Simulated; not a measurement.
# Dielectric response of NaCl (110) films, part 4 of 5

How well do thin rocksalt NaCl (110) films screen a perpendicular field?

Plane-wave DFT, PBEsol, built-in PAW.

So far. Step 14 (Response with the atoms held, 16 atoms, units 8): The induced dipole is that of a conductor 10.03 Å thick. Step 15 (Relaxing the film, 24 atoms, units 12): The gap is 4.40 eV, with the valence edge 6.25 eV and the conduction edge 1.85 eV under the upper vacuum level.

## (17) Single point on the relaxed film, 24 atoms, units 12

The next thickness, treated alike, so that differences show the interior and the faces cancel.

input.yaml

```yaml
crystal:
  lattice:
    - [3.98808225, 0.0, 0.0]
    - [0.0, 5.64, 0.0]
    - [0.0, 0.0, 39.9344523524]
  atoms:
    - { symbol: Na, position: [0.5, 0.5, 0.2330752142] }
    - { symbol: Cl, position: [0.5, 0.0, 0.2284863994] }
    - { symbol: Na, position: [0.0, 0.0, 0.2754769471] }
    - { symbol: Cl, position: [0.0, 0.5, 0.2781784747] }
    - { symbol: Na, position: [0.5, 0.5, 0.3282564635] }
    - { symbol: Cl, position: [0.5, 0.0, 0.3268836365] }
    - { symbol: Na, position: [0.0, 0.0, 0.3760746312] }
    - { symbol: Cl, position: [0.0, 0.5, 0.3768514166] }
    - { symbol: Na, position: [0.5, 0.5, 0.4262374988] }
    - { symbol: Cl, position: [0.5, 0.0, 0.4257857643] }
    - { symbol: Na, position: [0.0, 0.0, 0.4751287026] }
    - { symbol: Cl, position: [0.0, 0.5, 0.4754506081] }
    - { symbol: Na, position: [0.5, 0.5, 0.5248712834] }
    - { symbol: Cl, position: [0.5, 0.0, 0.5245493908] }
    - { symbol: Na, position: [0.0, 0.0, 0.5737624902] }
    - { symbol: Cl, position: [0.0, 0.5, 0.5742142341] }
    - { symbol: Na, position: [0.5, 0.5, 0.6239253648] }
    - { symbol: Cl, position: [0.5, 0.0, 0.623148582] }
    - { symbol: Na, position: [0.0, 0.0, 0.6717435392] }
    - { symbol: Cl, position: [0.0, 0.5, 0.6731163641] }
    - { symbol: Na, position: [0.5, 0.5, 0.7245230601] }
    - { symbol: Cl, position: [0.5, 0.0, 0.7218215316] }
    - { symbol: Na, position: [0.0, 0.0, 0.7669247937] }
    - { symbol: Cl, position: [0.0, 0.5, 0.7715136094] }
kpoints:
  mp_grid: { grid: [8, 6, 1] }
hamiltonian:
  xc: pbesol
scf:
  occupations: { method: fixed }
  convergence: { dr2_threshold: 1.0e-09 }
efield:
  axis: 3
  dipole_correction: true
  ramp_position: 0.97
  ramp_width: 0.06
output:
  eigenvalues: true
  dos: { projected: true, e_range: [-7, 7] }
  write_potential: true
  write_density: true
  volumetric_format: npy
checkpoint:
  write: end12.run
  compress: false
  write_wavefunctions: false
```

Command:

```console
dft run input.yaml --threads 4 --pin off --max-ram 12288MiB --backend cpu --events-out ev --progress --plain --runs-dir out
```

Numbers of over 12 decimals in the logs are rounded to 6 here.

The program printed:

```text
[...]
Crystal: 24 atoms, lattice volume = 898.237 Å³
Basis set: ecut = 420 eV, 17619 PW (Γ)
Bands: 120, of which v1, the nominal top of the filled ones, is band 96 counted from 1 (95 counted from 0)
Symmetry: 4 space group operations
k-points: 20 of 48
[...]
k-point 1: bands = [... 92 lower, -1.9957, -1.9917, -1.5887, -1.5886, 3.0878, 3.1257, 3.5029, 3.9259, ... 20 higher]
  k-point 2: bands = [... 92 lower, -1.9937, -1.9936, -1.6035, -1.6034, 3.6911, 3.6980, 4.1533, 4.4143, ... 20 higher]
  k-point 19: bands = [... 92 lower, -2.2737, -2.2737, -1.9433, -1.9432, 4.9018, 4.9019, 5.2245, 5.2245, ... 20 higher]
[key lines of the parts left out:]
SCF converged after 8 iterations
Free energy (F): -30482.444162 eV
Fermi energy:    -1.581062 eV
Dipole field:    D = -0.000000 V/Å  (p = -0.000000 e·Å, saw-weighted, corrected)
Work function:   Φ+ = 6.2514 eV   Φ− = 6.2514 eV
```

Wall time 1.7 min (4 threads of Arm Neoverse V1, shared host); peak memory 3.4 GiB.

Running mean over 1.994 Å of the planar mean; the ramp of the sawtooth is left out. Table of electron's electrostatic potential energy less the highest filled level by z:

```csv
z (Å),electron's electrostatic potential energy less the highest filled level (eV)
5.0,6.25
7.5,5.71
10.0,-0.0822
12.5,0.592
15.0,0.493
17.5,0.474
20.0,0.438
22.5,0.484
25.0,0.490
27.5,0.605
30.0,-0.0419
32.5,5.81
35.0,6.25
```

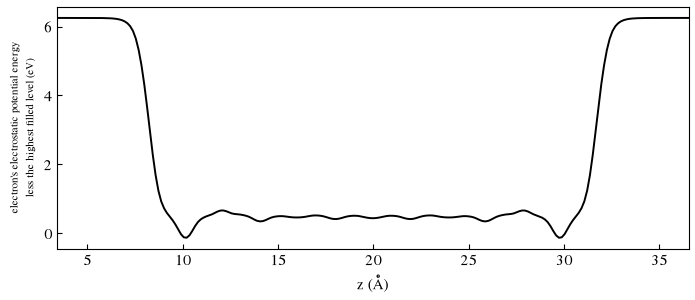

Electron's electrostatic potential energy less the highest filled level, plotted against z.

The gap is 4.40 eV, with the valence edge 6.25 eV and the conduction edge 1.85 eV under the upper vacuum level.

## (18) Single point, 24 atoms, units 12, field 0.05 V/Å

input.yaml: that of step 17 with these lines changed.

```diff
@@ -36,3 +36,3 @@
   occupations: { method: fixed }
-  convergence: { dr2_threshold: 1.0e-09 }
+  convergence: { dr2_threshold: 1.0e-10 }
 efield:
@@ -42,5 +42,4 @@
   ramp_width: 0.06
+  amplitude: 0.05
 output:
-  eigenvalues: true
-  dos: { projected: true, e_range: [-7, 7] }
   write_potential: true
@@ -48,5 +47 @@
   volumetric_format: npy
-checkpoint:
-  write: end12.run
-  compress: false
-  write_wavefunctions: false
```

The program printed:

```text
[...]
Crystal: 24 atoms, lattice volume = 898.237 Å³
Basis set: ecut = 420 eV, 17619 PW (Γ)
Bands: 120, of which v1, the nominal top of the filled ones, is band 96 counted from 1 (95 counted from 0)
Symmetry: 4 space group operations
k-points: 20 of 48
[...]
k-point 0: bands = [... 92 lower, -1.9250, -1.8262, -1.7925, -1.3698, 2.6489, 3.0151, 3.2752, 3.7571, ... 20 higher]
  k-point 1: bands = [... 92 lower, -1.9796, -1.8071, -1.8003, -1.3772, 2.8946, 3.2898, 3.5029, 3.9223, ... 20 higher]
  k-point 2: bands = [... 92 lower, -2.0478, -1.8155, -1.7930, -1.3915, 3.4549, 3.9239, 4.1288, 4.4052, ... 20 higher]
  k-point 19: bands = [... 92 lower, -2.1409, -2.0911, -2.0767, -1.7414, 4.7126, 5.0512, 5.2029, 5.2409, ... 20 higher]
[key lines of the parts left out:]
SCF converged after 10 iterations
Free energy (F): -30482.446466 eV
Fermi energy:    -1.369818 eV
Dipole field:    D = 0.018571 V/Å  (p = 0.092186 e·Å, saw-weighted, corrected)
```

Elapsed: 1.7 min, on 4 threads; peak memory 3.4 GiB; 6.9 min of CPU time.

The dipole is 0.0922 e·Å, and the gap on the mesh 4.019 eV.

## (19) Single point, 24 atoms, units 12, field -0.05 V/Å

input.yaml: that of step 18 with these lines changed.

```diff
@@ -42,3 +42,3 @@
   ramp_width: 0.06
-  amplitude: 0.05
+  amplitude: -0.05
 output:
```

The program printed:

```text
[...]
Crystal: 24 atoms, lattice volume = 898.237 Å³
Basis set: ecut = 420 eV, 17619 PW (Γ)
Bands: 120, of which v1, the nominal top of the filled ones, is band 96 counted from 1 (95 counted from 0)
Symmetry: 4 space group operations
k-points: 20 of 48
[...]
k-point 0: bands = [... 92 lower, -1.9250, -1.8262, -1.7925, -1.3698, 2.6490, 3.0151, 3.2752, 3.7571, ... 20 higher]
  k-point 1: bands = [... 92 lower, -1.9796, -1.8070, -1.8003, -1.3771, 2.8947, 3.2898, 3.5029, 3.9223, ... 20 higher]
  k-point 2: bands = [... 92 lower, -2.0479, -1.8155, -1.7930, -1.3915, 3.4550, 3.9239, 4.1289, 4.4052, ... 20 higher]
  k-point 19: bands = [... 92 lower, -2.1409, -2.0911, -2.0767, -1.7414, 4.7127, 5.0511, 5.2029, 5.2409, ... 20 higher]
[key lines of the parts left out:]
SCF converged after 10 iterations
Free energy (F): -30482.446466 eV
Fermi energy:    -1.369790 eV
Dipole field:    D = -0.018569 V/Å  (p = -0.092176 e·Å, saw-weighted, corrected)
```

It took 1.8 min on 4 threads; peak memory 3.4 GiB.

The dipole is -0.0922 e·Å, and the gap on the mesh 4.019 eV.

## (20) Response with the atoms held, 24 atoms, units 12

This step: plane-wave DFT, PBEsol, built-in PAW; response to a field along the normal, atoms held.

Local field over the applied field, running mean. From the potentials at -0.05 and 0.05 V/Å; running mean over 1.994 Å, taken twice. Table of local field over applied field by z:

```
z (Å)  local field over applied field
  5.0                           0.997
  7.5                           0.793
 10.0                           0.368
 12.5                           0.393
 15.0                           0.391
 17.5                           0.391
 20.0                           0.390
 22.5                           0.391
 25.0                           0.391
 27.5                           0.394
 30.0                           0.369
 32.5                           0.807
 35.0                           0.998
```

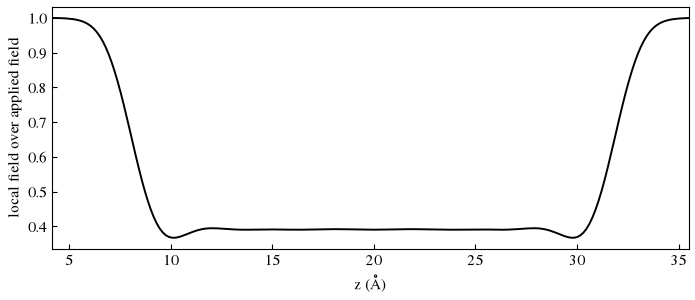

Local field over applied field against z.

The induced dipole is that of a conductor 14.83 Å thick.

## (21) Relaxing in the field, 24 atoms, units 12, field 0.05 V/Å

This step: plane-wave DFT, PBEsol, built-in PAW.

The same pair of relaxations in the field for this thickness.

input.yaml: that of step 19 with these lines changed.

```diff
@@ -42,3 +42,6 @@
   ramp_width: 0.06
-  amplitude: -0.05
+  amplitude: 0.05
+relax:
+  f_tol: 0.0006
+  max_steps: 70
 output:
```

The program printed:

```text
[...]
Crystal: 24 atoms, lattice volume = 898.237 Å³
Basis set: ecut = 420 eV, 17619 PW (Γ), exchange–correlation on 54×80×540 points (8 copies of the dense FFT grid, shifted against one another)
Bands: 120, of which v1, the nominal top of the filled ones, is band 96 counted from 1 (95 counted from 0)
Symmetry: 4 space group operations
k-points: 20 of 48
[...]
- { symbol: Cl, position: [0.0, 0.5, 0.574129] }
    - { symbol: Na, position: [0.5, 0.5, 0.623972] }
    - { symbol: Cl, position: [0.5, 0.0, 0.623093] }
    - { symbol: Na, position: [0.0, 0.0, 0.671878] }
    - { symbol: Cl, position: [0.0, 0.5, 0.672987] }
    - { symbol: Na, position: [0.5, 0.5, 0.724541] }
    - { symbol: Cl, position: [0.5, 0.0, 0.721807] }
    - { symbol: Na, position: [0.0, 0.0, 0.767083] }
    - { symbol: Cl, position: [0.0, 0.5, 0.771356] }
[key lines of the parts left out:]
SCF converged after 5 iterations
Free energy (F): -30482.446707 eV
Fermi energy:    -1.496944 eV
Dipole field:    D = 0.025943 V/Å  (p = 0.128779 e·Å, saw-weighted, corrected)
```

It took 3.8 min on 4 threads; peak memory 2.7 GiB.

The steps of the relaxation:

| step | energy less that of the first step (eV) | largest force component (eV/Å) |
| --- | --- | --- |
| 1 | 0.0000 | 0.0238 |
| 2 | -0.0009 | 0.0036 |
| 3 | -0.0009 | 0.0007 |
| 4 | -0.0009 | 0.0003 |

Forces are held to the 4 operations that the run works with; a distortion that breaks them can't arise in this run.

Final coordinates:

```xyz
24
Lattice="3.9881 0.0000 0.0000 0.0000 5.6400 0.0000 0.0000 0.0000 39.9345" Properties=species:S:1:pos:R:3
Na    1.9940    2.8200    9.3146
Cl    1.9940    0.0000    9.1170
Na    0.0000    0.0000   11.0013
Cl    0.0000    2.8200   11.1090
Na    1.9940    2.8200   13.1131
Cl    1.9940    0.0000   13.0492
Na    0.0000    0.0000   15.0210
Cl    0.0000    2.8200   15.0472
Na    1.9940    2.8200   17.0254
Cl    1.9940    0.0000   16.9995
Na    0.0000    0.0000   18.9769
Cl    0.0000    2.8200   18.9842
Na    1.9940    2.8200   20.9638
Cl    1.9940    0.0000   20.9441
Na    0.0000    0.0000   22.9166
Cl    0.0000    2.8200   22.9275
Na    1.9940    2.8200   24.9180
Cl    1.9940    0.0000   24.8829
Na    0.0000    0.0000   26.8311
Cl    0.0000    2.8200   26.8754
Na    1.9940    2.8200   28.9342
Cl    1.9940    0.0000   28.8250
Na    0.0000    0.0000   30.6330
Cl    0.0000    2.8200   30.8037
```

The relaxation took 4 steps and lowered the energy by 9.2e-4 eV; the largest force on the free atoms ends at 2.6e-4 eV/Å.

The dipole is 0.129 e·Å, and the gap on the mesh 4.254 eV.

## (22) Field on, atoms free, 24 atoms, units 12, field -0.05 V/Å

The opposite sign, again from the field-free geometry; the difference of the two cancels what relaxes without a field.

input.yaml: that of step 21 with these lines changed.

```diff
@@ -42,3 +42,3 @@
   ramp_width: 0.06
-  amplitude: 0.05
+  amplitude: -0.05
 relax:
```

The program printed:

```text
[...]
Crystal: 24 atoms, lattice volume = 898.237 Å³
Basis set: ecut = 420 eV, 17619 PW (Γ), exchange–correlation on 54×80×540 points (8 copies of the dense FFT grid, shifted against one another)
Bands: 120, of which v1, the nominal top of the filled ones, is band 96 counted from 1 (95 counted from 0)
Symmetry: 4 space group operations
k-points: 20 of 48
[...]
- { symbol: Cl, position: [0.0, 0.5, 0.574315] }
    - { symbol: Na, position: [0.5, 0.5, 0.623858] }
    - { symbol: Cl, position: [0.5, 0.0, 0.623203] }
    - { symbol: Na, position: [0.0, 0.0, 0.671634] }
    - { symbol: Cl, position: [0.0, 0.5, 0.673235] }
    - { symbol: Na, position: [0.5, 0.5, 0.724517] }
    - { symbol: Cl, position: [0.5, 0.0, 0.721820] }
    - { symbol: Na, position: [0.0, 0.0, 0.766753] }
    - { symbol: Cl, position: [0.0, 0.5, 0.771702] }
[key lines of the parts left out:]
SCF converged after 5 iterations
Free energy (F): -30482.446707 eV
Fermi energy:    -1.496937 eV
Dipole field:    D = -0.025943 V/Å  (p = -0.128779 e·Å, saw-weighted, corrected)
```

Wall time 3.8 min (4 threads); peak memory 2.7 GiB; 15 min of CPU time.

The steps of the relaxation:

```
step  energy less that of the first step (eV)  largest force component (eV/Å)
   1                                   0.0000                          0.0238
   2                                  -0.0009                          0.0036
   3                                  -0.0009                          0.0007
   4                                  -0.0009                          0.0003
```

Forces are held to the 4 operations that the run works with; a distortion that breaks them can't arise in this run.

The relaxed structure:

```xyz
24
Lattice="3.9881 0.0000 0.0000 0.0000 5.6400 0.0000 0.0000 0.0000 39.9345" Properties=species:S:1:pos:R:3
Na    1.9940    2.8200    9.3014
Cl    1.9940    0.0000    9.1308
Na    0.0000    0.0000   11.0003
Cl    0.0000    2.8200   11.1095
Na    1.9940    2.8200   13.1034
Cl    1.9940    0.0000   13.0591
Na    0.0000    0.0000   15.0165
Cl    0.0000    2.8200   15.0516
Na    1.9940    2.8200   17.0179
Cl    1.9940    0.0000   17.0069
Na    0.0000    0.0000   18.9706
Cl    0.0000    2.8200   18.9904
Na    1.9940    2.8200   20.9576
Cl    1.9940    0.0000   20.9502
Na    0.0000    0.0000   22.9090
Cl    0.0000    2.8200   22.9350
Na    1.9940    2.8200   24.9134
Cl    1.9940    0.0000   24.8873
Na    0.0000    0.0000   26.8213
Cl    0.0000    2.8200   26.8853
Na    1.9940    2.8200   28.9332
Cl    1.9940    0.0000   28.8255
Na    0.0000    0.0000   30.6199
Cl    0.0000    2.8200   30.8175
```

The relaxation took 4 steps and lowered the energy by 9.2e-4 eV; the largest force on the free atoms ends at 2.6e-4 eV/Å.

The dipole is -0.129 e·Å, and the gap on the mesh 4.254 eV.

## (23) Response with the atoms relaxed, 24 atoms, units 12

This step: plane-wave DFT, PBEsol, built-in PAW; response to a field along the normal, atoms relaxed.

This step gave:

```yaml
equivalent_conductor_thickness_p_eps_0ae: 20.72 Å
inner_field_over_outer_field: 0.1753
local_eps_in_the_middle: 5.703
```

The local field over applied field oscillates, so the rows of the table below give means over windows of 2.5 Å about each position, cut where the curve ends. Its maxima inside the range that stand out by 2 % of the span (Å: value): 12.6: 0.238, 16.4: 0.191, 20.0: 0.179, 23.5: 0.191, 27.4: 0.238. Its minima: 10.6: 0.0565, 14.5: 0.123, 18.3: 0.150, 21.6: 0.150, 25.4: 0.123, 29.3: 0.0565.

Local field over the applied field, running mean. From the potentials at -0.05 and 0.05 V/Å; running mean over 1.994 Å, taken twice. Table of local field over applied field by z; means over each step:

| z (Å) | local field over applied field |
| --- | --- |
| 5.0 | 0.987 |
| 7.5 | 0.619 |
| 10.0 | 0.131 |
| 12.5 | 0.200 |
| 15.0 | 0.157 |
| 17.5 | 0.163 |
| 20.0 | 0.172 |
| 22.5 | 0.164 |
| 25.0 | 0.156 |
| 27.5 | 0.201 |
| 30.0 | 0.137 |
| 32.5 | 0.634 |
| 35.0 | 0.986 |

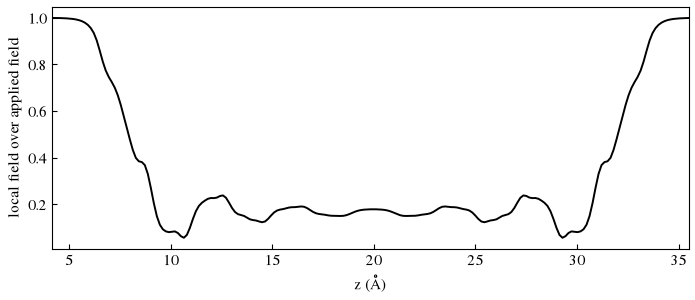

Local field over applied field against z.

The induced dipole is that of a conductor 20.72 Å thick.

## (24) Electronic ε from the series

This step: plane-wave DFT, PBEsol, built-in PAW; permittivity from the thickness series, atoms held.

Each added layer adds t(1 − 1/ε) to the dipole term, so the slope against thickness gives ε without a choice of where the film ends.

Numbers from this step:

| Quantity | Value |
| --- | --- |
| slope | 0.6082 |
| intercept of the fit | 1.640 Å |
| ε of the interior | 2.553 |

Equivalent conductor thickness against distance between the outer atoms:

| distance between the outer atoms (Å) | equivalent conductor thickness (Å) |
| --- | --- |
| 7.87 | 6.43 |
| 13.80 | 10.0 |
| 21.68 | 14.8 |

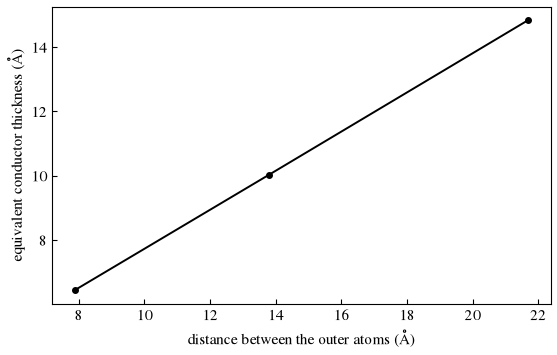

Equivalent conductor thickness against distance between the outer atoms.

By hand, from the thinnest and the thickest film: slope = (14.832 − 6.431) / (21.685 − 7.872) = 0.608, so ε = 1/(1 − 0.608) = 2.55.

## (25) Static ε from the series

This step: plane-wave DFT, PBEsol, built-in PAW; permittivity from the thickness series, atoms relaxed.

The same fit for the relaxed films. The nearer its slope lies to 1, the more ε hangs on small errors.

Numbers from this step:

```
slope                : 0.8227
intercept of the fit : 2.879 Å
ε of the interior    : 5.639
```

The equivalent conductor thickness by distance between the outer atoms:

| distance between the outer atoms (Å) | equivalent conductor thickness (Å) |
| --- | --- |
| 7.87 | 9.36 |
| 21.69 | 20.7 |

By hand, from the thinnest and the thickest film: slope = (20.720 − 9.356) / (21.687 − 7.873) = 0.823, so ε = 1/(1 − 0.823) = 5.64. One nm of such a film has the capacitance of 3.9/5.64 = 0.69 nm of SiO₂ (its equivalent oxide thickness).

(Part 4 of 5 ends here.)

[Logs are printed without paths, hosts, clocks, repeated set-up lines and the standing remarks that a program may print on its own settings, such as how far it seeks lower states.]

[Hosts, paths, dates, database ids (printed as entryN), source tags and the programs' standing remarks are cut or masked in the printed files.]

[Maps of the electrostatic potential energy from the program leave out the sawtooth potential of an applied field or a dipole correction, so their vacuum need not be flat; planar profiles and work functions include it.]
